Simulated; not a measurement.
CH5BOS: geometry relaxation

The run: geometry relaxation of CH5BOS. Method and program: RKS r2SCANh-D4/def2-SVP.

The input holds or restrains some coordinates. It belongs to a series of runs on one base structure; here: pulled along the bonds that form and break, towards end B. Figures and captions count atoms from 1; the log counts them from 0 in places.

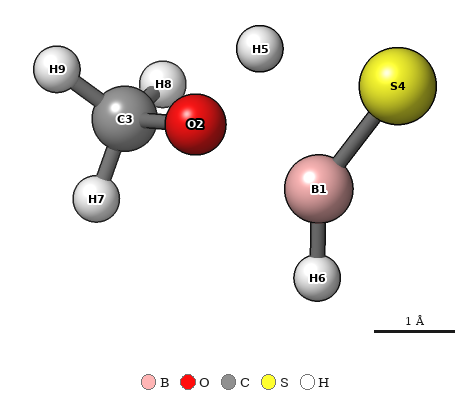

**Figure 1.** The starting structure (ball-and-stick view, seen at a tilt; atoms are numbered from 1 in the order of the input).

## The input
```yaml
crystal:
  periodic: [false, false, false]
  atoms:
    - { symbol: B, position_ang: [-1.145, -0.8649, 0.6094] }
    - { symbol: O, position_ang: [-0.338, 0.2961, -0.4161] }
    - { symbol: C, position_ang: [1.054, 0.3159, -0.6092] }
    - { symbol: S, position_ang: [-1.9271, 0.2072, 1.6487] }
    - { symbol: H, position_ang: [-0.9135, 1.0544, 0.4346] }
    - { symbol: H, position_ang: [-0.9785, -1.9777, 0.3524] }
    - { symbol: H, position_ang: [1.3551, -0.5949, -1.1298] }
    - { symbol: H, position_ang: [1.591, 0.384, 0.34] }
    - { symbol: H, position_ang: [1.3021, 1.1797, -1.23] }
basis:
  gaussian: { orbitals: def2-SVP }
hamiltonian:
  xc: r2scanh
  dispersion: d4
relax:
  f_tol: 0.15
  max_steps: 25
  restrain:
    - { distance: [4, 1], at: 0.97, k: 30.0 }
    - { distance: [0, 1], at: 2.8, k: 30.0 }
    - { distance: [4, 3], at: 2.66, k: 30.0 }
```

Machine: 2 threads of Arm Neoverse V1, 24 GiB of memory available, shared host.

Command:
```bash
dft run input.yaml --threads 2 --pin off --max-ram 3072MiB --backend cpu --events-out ev --progress --plain --runs-dir out
```

## Log
```
The last accepted step is kept in [file] (removed where the run ends without a failure and the disk answers)
Engine: dft, aarch64-unknown-linux-gnu
Functional definition: r2SCANh
  parameter a = 0.1
  parameter k0 = 0.174
  parameter k1 = 0.065
  parameter a1 = 4.9479
  exchange = (1 - a)*r2scan_x(k0 = k0, k1 = k1, a1 = a1) + a*exact_x
  correlation = r2scan_c
919 factors; integrals over basis functions are off by at most 2.3e-4 eV
mean field evaluation 1: about -14663.7867 eV, gradient 3.8e1 eV
mean field evaluation 2: about -14658.9089 eV, gradient 6.2e1 eV
mean field evaluation 4: about -14667.1484 eV, gradient 2.1e0 eV
mean field evaluation 8: about -14667.1741 eV, gradient 1.0e-1 eV
mean field evaluation 16: about -14667.1742 eV, gradient 2.1e-5 eV
mean field -14667.17416828 eV, -539.0087089167 hartree, gradient 2.1e-5 eV, S^2 0.000000; 0 other end points of the search recorded, 0 dependent functions left out
the calculation of the forces begins
reference -14667.17417646 eV, -539.0087092171 hartree; 20, 20 occupied and 65, 65 virtual orbitals, 919 factors
relax step   1: F+E_penalty+E_count = -14667.21414480 eV  Δ(F+E_penalty+E_count) = +0.000e0 eV  max|allowed force component| = 2.464e0 eV/Å  E_restraint = 29.29768149 eV  max|allowed force component, restraints' pulls added| = 2.593e1 eV/Å  Δτ_max = 0.0000 Å  (26 SCF iters, accepted)
  distance H 4 - O 1 = 1.2767 Å
  distance B 0 - O 1 = 1.7467 Å
  distance H 4 - S 3 = 1.7942 Å
these checks for a lower state are left out or cut short: starts, cluster_reference, orbital_swaps, neighbouring_geometries, increment
919 factors; integrals over basis functions are off by at most 3.2e-4 eV
mean field -14666.89105336 eV, -538.9983046353 hartree, gradient 1.4e-5 eV, S^2 0.000000; 0 other end points of the search recorded, 0 dependent functions left out
[... from here on the field's lines of each further geometry are left out, up to the last ...]
relax step   2: F+E_penalty+E_count = -14666.93250108 eV  Δ(F+E_penalty+E_count) = +2.816e-1 eV  max|allowed force component| = 3.931e0 eV/Å  E_restraint = 12.28028195 eV  max|allowed force component, restraints' pulls added| = 1.773e1 eV/Å  Δτ_max = 0.1950 Å  (34 SCF iters, accepted)
relax step   3: F+E_penalty+E_count = -14667.13802092 eV  Δ(F+E_penalty+E_count) = -2.055e-1 eV  max|allowed force component| = 2.647e0 eV/Å  E_restraint = 3.03601763 eV  max|allowed force component, restraints' pulls added| = 8.408e0 eV/Å  Δτ_max = 0.1992 Å  (34 SCF iters, accepted)
relax step   4: F+E_penalty+E_count = -14667.29583011 eV  Δ(F+E_penalty+E_count) = -1.578e-1 eV  max|allowed force component| = 1.553e0 eV/Å  E_restraint = 0.16228962 eV  max|allowed force component, restraints' pulls added| = 2.218e0 eV/Å  Δτ_max = 0.1924 Å  (29 SCF iters, accepted)
relax step   5: F+E_penalty+E_count = -14667.51092245 eV  Δ(F+E_penalty+E_count) = -2.151e-1 eV  max|allowed force component| = 6.036e-1 eV/Å  E_restraint = 0.00398296 eV  max|allowed force component, restraints' pulls added| = 7.522e-1 eV/Å  Δτ_max = 0.1998 Å  (29 SCF iters, accepted)
relax step   6: F+E_penalty+E_count = -14667.55961523 eV  Δ(F+E_penalty+E_count) = -4.869e-2 eV  max|allowed force component| = 2.058e-1 eV/Å  E_restraint = 0.00136402 eV  max|allowed force component, restraints' pulls added| = 1.239e-1 eV/Å  Δτ_max = 0.1999 Å  (29 SCF iters, accepted)
relax step   7: F+E_penalty+E_count = -14667.56423984 eV  Δ(F+E_penalty+E_count) = -4.625e-3 eV  max|allowed force component| = 5.751e-1 eV/Å  E_restraint = 0.01735578 eV  max|allowed force component, restraints' pulls added| = 1.289e0 eV/Å  Δτ_max = 0.1831 Å  (29 SCF iters, rejected (line search))
relax step   8: F+E_penalty+E_count = -14667.57117684 eV  Δ(F+E_penalty+E_count) = -1.156e-2 eV  max|allowed force component| = 2.844e-1 eV/Å  E_restraint = 0.00127078 eV  max|allowed force component, restraints' pulls added| = 2.514e-1 eV/Å  Δτ_max = 0.0878 Å  (28 SCF iters, accepted)
relax step   9: F+E_penalty+E_count = -14667.58219034 eV  Δ(F+E_penalty+E_count) = -1.101e-2 eV  max|allowed force component| = 2.746e-1 eV/Å  E_restraint = 0.00067313 eV  max|allowed force component, restraints' pulls added| = 1.401e-1 eV/Å  Δτ_max = 0.0997 Å  (29 SCF iters, accepted)
relax step  10: F+E_penalty+E_count = -14667.58733914 eV  Δ(F+E_penalty+E_count) = -5.149e-3 eV  max|allowed force component| = 3.384e-1 eV/Å  E_restraint = 0.00424889 eV  max|allowed force component, restraints' pulls added| = 5.101e-1 eV/Å  Δτ_max = 0.1469 Å  (27 SCF iters, accepted)
relax step  11: F+E_penalty+E_count = -14667.59415934 eV  Δ(F+E_penalty+E_count) = -6.820e-3 eV  max|allowed force component| = 1.696e-1 eV/Å  E_restraint = 0.00051196 eV  max|allowed force component, restraints' pulls added| = 1.542e-1 eV/Å  Δτ_max = 0.0408 Å  (29 SCF iters, accepted)
the calculation of the forces begins
reference -14667.55578311 eV, -539.0227330028 hartree; 20, 20 occupied and 65, 65 virtual orbitals, 919 factors
relax step  12: F+E_penalty+E_count = -14667.59541799 eV  Δ(F+E_penalty+E_count) = -1.259e-3 eV  max|allowed force component| = 1.552e-1 eV/Å  E_restraint = 0.00039777 eV  max|allowed force component, restraints' pulls added| = 7.831e-2 eV/Å  Δτ_max = 0.0472 Å  (29 SCF iters, accepted)
  distance H 4 - O 1 = 0.9678 Å
  distance B 0 - O 1 = 2.7966 Å
  distance H 4 - S 3 = 2.6632 Å
919 factors; integrals over basis functions are off by at most 4.1e-4 eV
mean field evaluation 96: about -14667.5427 eV, gradient 8.9e-2 eV
```

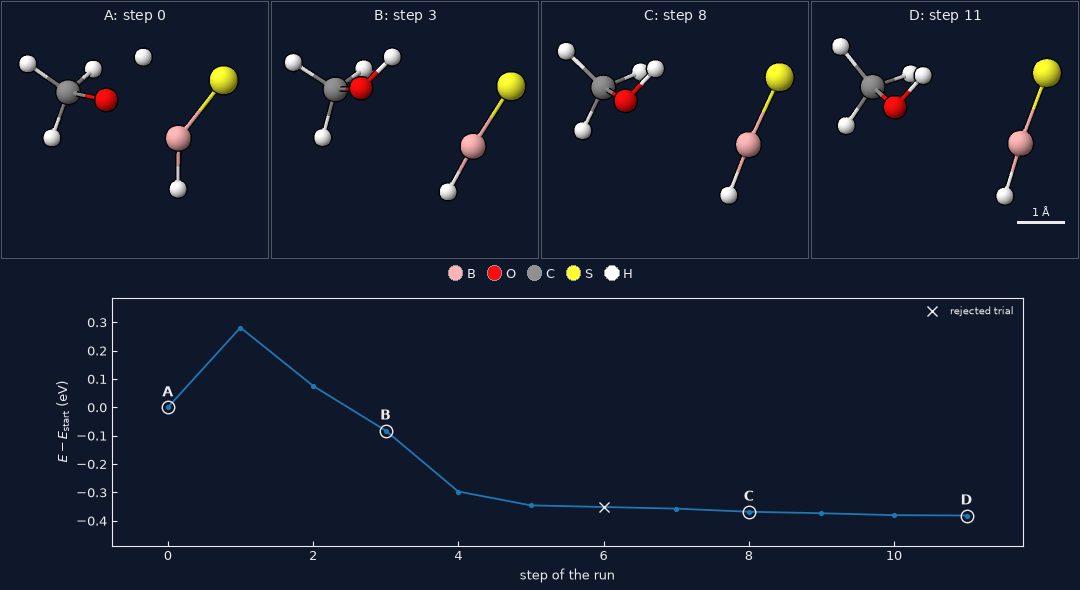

**Figure 2.** Frames of the restrained relaxation (ball-and-stick view, seen at a tilt) above the curves, on which the letters mark them (the first geometry is step 0 here and step 1 in the log).

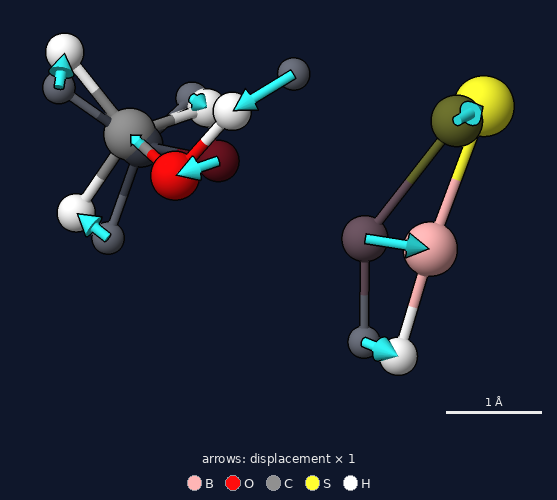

**Figure 3.** Start (faint) and end (solid) with the displacements as teal arrows, at true length (ball-and-stick view, seen at a tilt). The two geometries are laid on each other by the best rigid fit. The atom that moves furthest after the best rigid fit is H5 (0.76 Å). Largest moves by element: H 0.76 Å, B 0.70 Å, S 0.50 Å, O 0.50 Å, C 0.16 Å. Among the contacts that change: O2–H5 1.277 → 0.968 Å, B1–S4 1.686 → 1.617 Å, B1–H6 1.154 → 1.186 Å, C3–H9 1.092 → 1.105 Å. New bonds form: O2–H5 (1.28 → 0.97 Å). Among the angles that change: S4–B1–H6 144.8° → 176.0°, O2–C3–H9 108.3° → 112.3°. Over 11 geometry steps the energy falls by 0.381 eV. The largest force component goes from 2.5 to 0.16 eV/Å. The line search rejected the trial step at point 6 (counted from 0) and went back. (Atoms are counted from 1 in the order of the input.)

```
mean field -14667.55577450 eV, -539.0227326864 hartree, gradient 1.0e-5 eV, S^2 0.000000; 1 other end points of the search recorded, 0 dependent functions left out
the calculation of the forces begins
reference -14667.55578311 eV, -539.0227330028 hartree; 20, 20 occupied and 65, 65 virtual orbitals, 919 factors
Total energy: -14667.59542660 eV, -539.0241898744 hartree
Atom 0 at    -1.536986    -1.143433     1.097230 Å, force     0.072598     0.120677    -0.038335 eV/Å
Atom 1 at    -0.258269     0.343303    -0.896654 Å, force    -0.076097     0.003589     0.150396 eV/Å
Atom 2 at     1.123402     0.460858    -0.655776 Å, force    -0.003336     0.010401    -0.026183 eV/Å
Atom 3 at    -1.704572     0.117631     2.095439 Å, force    -0.038705    -0.106579     0.024703 eV/Å
Atom 4 at    -0.719565     0.898935    -0.252332 Å, force     0.082992    -0.055550    -0.155221 eV/Å
Atom 5 at    -1.444171    -2.116653     0.425427 Å, force    -0.017184     0.034156     0.019547 eV/Å
Atom 6 at     1.637360    -0.277702    -1.286180 Å, force    -0.016917     0.020229     0.010907 eV/Å
Atom 7 at     1.390340     0.256839     0.396417 Å, force     0.003975    -0.006357     0.004182 eV/Å
Atom 8 at     1.512561     1.460021    -0.923570 Å, force    -0.007327    -0.020566     0.010004 eV/Å
Dipole moment:     0.207879    -0.067238    -0.022613 e Å
```

## Trajectory as extended XYZ (Å, eV, eV/Å), 12 frames, from step=1 to step=12
```
9
Properties=species:S:1:pos:R:3:forces:R:3 step=1 energy=-14667.21414
B    -1.1450   -0.8649    0.6094    1.1061   2.4642  -1.3032
O    -0.3380    0.2961   -0.4161   -1.9570  -0.5397   1.8906
C     1.0540    0.3159   -0.6092    0.0488   0.0638  -0.0289
S    -1.9271    0.2072    1.6487   -0.3588   0.6060   0.4784
H    -0.9135    1.0544    0.4346    0.4734  -1.5036  -0.7078
H    -0.9785   -1.9777    0.3524    0.2453  -1.0469  -0.3372
H     1.3551   -0.5949   -1.1298    0.0995  -0.1894  -0.1283
H     1.5910    0.3840    0.3400    0.2126   0.0132   0.2702
H     1.3021    1.1797   -1.2300    0.1302   0.1324  -0.1338
9
Properties=species:S:1:pos:R:3:forces:R:3 step=2 energy=-14666.93250
B    -1.2312   -0.9501    0.7178   -0.8653   3.0974   0.9083
O    -0.2998    0.4363   -0.4904   -3.9312  -0.1323   2.8677
C     1.0730    0.3255   -0.6164    0.5055   1.1449   0.1004
S    -2.0284    0.1188    1.7698    0.6543  -0.8718  -0.7632
H    -0.7950    1.1036    0.2877    2.0387  -2.1152  -2.2651
H    -0.9804   -2.0057    0.3538    0.5146  -1.1512  -0.6642
H     1.3537   -0.5970   -1.1318   -0.2225  -0.1525  -0.0734
H     1.5932    0.3846    0.3438    0.2431  -0.0456   0.2179
H     1.3151    1.1838   -1.2344    1.0629   0.2263  -0.3284
9
Properties=species:S:1:pos:R:3:forces:R:3 step=3 energy=-14667.13802
B    -1.3365   -1.0529    0.8522   -1.2541   2.2946   1.3640
O    -0.2806    0.5769   -0.5593   -2.6472  -1.6051   0.3867
C     1.0817    0.3483   -0.6174    0.3319   1.1220  -0.1253
S    -2.0941    0.0561    1.8516    0.7285  -1.3009  -0.8288
H    -0.6797    1.1180    0.1519    0.9995  -0.2455  -0.1914
H    -0.9731   -2.0269    0.3438    0.4210  -0.6352  -0.5113
H     1.3435   -0.5937   -1.1297   -0.4466   0.0967   0.0918
H     1.5958    0.3842    0.3478    0.1200   0.0016   0.2404
H     1.3430    1.1898   -1.2409    1.7470   0.2718  -0.4260
9
Properties=species:S:1:pos:R:3:forces:R:3 step=4 energy=-14667.29583
B    -1.4369   -1.1505    0.9842   -0.3053   0.7462   0.1596
O    -0.2736    0.6543   -0.6536   -1.4521  -1.3478  -0.0979
C     1.0922    0.3842   -0.6361    0.0821   0.6672  -0.3327
S    -2.1374    0.0001    1.9118    0.2780  -0.7164  -0.2357
H    -0.6210    1.1457    0.0901    0.3597   0.1418   0.4134
H    -0.9703   -2.0388    0.3395   -0.0588   0.0999   0.1441
H     1.3244   -0.5828   -1.1246   -0.3042   0.2305   0.0747
H     1.5851    0.3861    0.3496   -0.1523   0.1023   0.0757
H     1.4376    1.2013   -1.2609    1.5530   0.0762  -0.2012
9
Properties=species:S:1:pos:R:3:forces:R:3 step=5 energy=-14667.51092
B    -1.4920   -1.1491    1.0498    0.0371   0.1251  -0.1610
O    -0.2863    0.6268   -0.7473   -0.4279  -0.0367   0.5479
C     1.1100    0.4403   -0.6876   -0.0628   0.1157   0.0907
S    -2.1545   -0.0344    2.0184    0.0720  -0.1893  -0.0279
H    -0.6501    1.0161    0.0734    0.5748  -0.1599  -0.6036
H    -1.0176   -2.0012    0.3631   -0.1072   0.0943   0.1631
H     1.3482   -0.5259   -1.1617    0.0180   0.0972  -0.0684
H     1.5090    0.3869    0.3467   -0.0992   0.1582  -0.2099
H     1.6335    1.2403   -1.2549   -0.0048  -0.2046   0.2692
9
Properties=species:S:1:pos:R:3:forces:R:3 step=6 energy=-14667.55962
B    -1.4829   -1.1565    1.0496    0.0750   0.1409  -0.1033
O    -0.3036    0.5550   -0.8169   -0.0032  -0.1074   0.2058
C     1.0951    0.4431   -0.6709   -0.1155  -0.0991  -0.0373
S    -1.9635    0.0131    2.0537   -0.0367  -0.0545   0.0881
H    -0.6624    1.0150   -0.0465    0.0790   0.0530  -0.1794
H    -1.1342   -2.0547    0.3607   -0.0385  -0.0370   0.0088
H     1.4108   -0.4844   -1.1762    0.0537   0.1239   0.0382
H     1.4101    0.3822    0.3847   -0.0074  -0.0472  -0.0071
H     1.6309    1.2869   -1.1381   -0.0064   0.0274  -0.0138
9
Properties=species:S:1:pos:R:3:forces:R:3 step=7 energy=-14667.56424 accepted=F
B    -1.5197   -1.1412    1.0785   -0.0104   0.4879   0.3212
O    -0.2900    0.4397   -0.8878    0.4208  -0.0703   0.1628
C     1.1120    0.4535   -0.6711    0.0047  -0.1822  -0.2809
S    -1.8344    0.0684    2.1272    0.1199  -0.5751  -0.4572
H    -0.6877    0.9222   -0.1546   -0.1133   0.1305  -0.0745
H    -1.2949   -2.0760    0.3757   -0.0776   0.1145   0.0909
H     1.5547   -0.3936   -1.2437   -0.1771   0.4008   0.3034
H     1.3627    0.3362    0.3985    0.0433  -0.1199  -0.0725
H     1.5973    1.3906   -1.0226   -0.2104  -0.1862   0.0067
9
Properties=species:S:1:pos:R:3:forces:R:3 step=8 energy=-14667.57118
B    -1.5038   -1.1624    1.0600    0.0972   0.0674  -0.1357
O    -0.2981    0.5073   -0.8234    0.0501  -0.0293   0.2844
C     1.1042    0.4492   -0.6724   -0.0783  -0.0830  -0.0920
S    -1.9221    0.0380    2.0544   -0.0572  -0.0076   0.1275
H    -0.6596    1.0083   -0.0768    0.0707  -0.0462  -0.2802
H    -1.2089   -2.0927    0.3870   -0.0367   0.0034   0.0105
H     1.4691   -0.4430   -1.2098   -0.0355   0.1492   0.0707
H     1.4094    0.3626    0.3839    0.0264  -0.0530   0.0088
H     1.6099    1.3325   -1.1029   -0.0367  -0.0010   0.0060
9
Properties=species:S:1:pos:R:3:forces:R:3 step=9 energy=-14667.58219
B    -1.4940   -1.1573    1.0693    0.0948   0.0472  -0.1424
O    -0.2959    0.4683   -0.8623    0.0074  -0.0035   0.2746
C     1.0996    0.4489   -0.6602   -0.0389  -0.0652  -0.0655
S    -1.8275    0.0671    2.0674   -0.0523  -0.0259   0.1126
H    -0.6912    0.9986   -0.1541    0.0763  -0.0676  -0.2489
H    -1.2638   -2.1062    0.3940   -0.0398   0.0444   0.0351
H     1.5095   -0.4032   -1.2254   -0.0217   0.1022   0.0450
H     1.3725    0.3167    0.4020   -0.0005  -0.0256  -0.0238
H     1.5909    1.3669   -1.0306   -0.0254  -0.0059   0.0132
9
Properties=species:S:1:pos:R:3:forces:R:3 step=10 energy=-14667.58734
B    -1.5119   -1.1273    1.0959    0.0704   0.0692  -0.0451
O    -0.2745    0.3779   -0.9161    0.0084   0.1319   0.3384
C     1.1126    0.4536   -0.6589    0.0732  -0.0323  -0.0768
S    -1.7423    0.1100    2.1142   -0.0048  -0.1649  -0.0705
H    -0.7328    0.8994   -0.2358    0.1943  -0.1114  -0.3129
H    -1.3632   -2.0872    0.4076   -0.0460   0.1216   0.0918
H     1.6100   -0.3133   -1.2838   -0.1276   0.2265   0.1783
H     1.3529    0.2432    0.4037    0.0096   0.0283  -0.1790
H     1.5493    1.4436   -0.9267   -0.1776  -0.2688   0.0758
9
Properties=species:S:1:pos:R:3:forces:R:3 step=11 energy=-14667.59416
B    -1.5309   -1.1355    1.0937    0.0824   0.0672  -0.0630
O    -0.2644    0.3640   -0.8961   -0.0482  -0.0367   0.1696
C     1.1208    0.4579   -0.6593   -0.0132   0.0226  -0.0275
S    -1.7398    0.1109    2.1010   -0.0348  -0.0724   0.0293
H    -0.7187    0.8930   -0.2254    0.0881  -0.0104  -0.1596
H    -1.4012   -2.1000    0.4149   -0.0295   0.0390   0.0273
H     1.6200   -0.2974   -1.2827   -0.0254   0.0316   0.0166
H     1.3864    0.2597    0.3950    0.0002   0.0033  -0.0259
H     1.5279    1.4472   -0.9410   -0.0196  -0.0443   0.0332
9
Properties=species:S:1:pos:R:3:forces:R:3 step=12 energy=-14667.59542
B    -1.5370   -1.1434    1.0972    0.0726   0.1207  -0.0383
O    -0.2583    0.3433   -0.8967   -0.0761   0.0036   0.1504
C     1.1234    0.4609   -0.6558   -0.0033   0.0104  -0.0262
S    -1.7046    0.1176    2.0954   -0.0387  -0.1066   0.0247
H    -0.7196    0.8989   -0.2523    0.0830  -0.0556  -0.1552
H    -1.4442   -2.1167    0.4254   -0.0172   0.0342   0.0195
H     1.6374   -0.2777   -1.2862   -0.0169   0.0202   0.0109
H     1.3903    0.2568    0.3964    0.0040  -0.0064   0.0042
H     1.5126    1.4600   -0.9236   -0.0073  -0.0206   0.0100
```

## Summary

```json
{"quantity": "outcome", "value": "converged under the restraints of the input"}
{"quantity": "total energy", "value": "−14667.5954 eV"}
{"quantity": "mean-field energy", "value": "−14667.5558 eV"}
{"quantity": "largest force (length of the vector) at the end, held atoms and coordinates included", "value": "0.185 eV/Å"}
{"quantity": "wall time", "value": "35 s (CPU time 68 s)"}
{"quantity": "peak memory", "value": "0.18 GiB"}
```
